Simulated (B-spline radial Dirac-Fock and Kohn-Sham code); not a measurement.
The ion No²⁺ in the configuration [Rn] 5f14, inside a Watson sphere of charge −2 and radius 2.4 Å that stands in for a crystal. The calculation used independent-particle rates on relativistic LDA orbitals of the hole state (multipoles to L = 3), energies from Dirac–Fock ΔSCF (a radial B-spline solver). Widths ruled by Coster–Kronig decay come out up to twice the measured ones in this model.

What should this plot look like? X-ray emission lines that fill an N2 (4p1/2) hole, as sticks.

The strongest line is N2-N4 at 746.3 eV with 77.5 % of the photons, then N2-O1 at 1.4012 keV (16 %), N2-P1 at 1.8268 keV (3.3 %), N2-O4 at 1.7279 keV (3.0 %), N2-N6 at 1.2495 keV (0.17 %). The hole has a width of 12.7 eV and a fluorescence yield of 0.00148.

The computed plot:

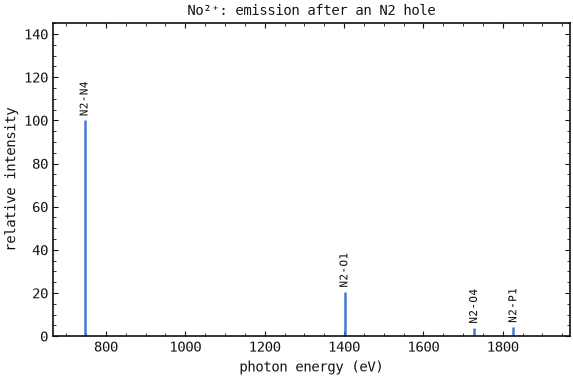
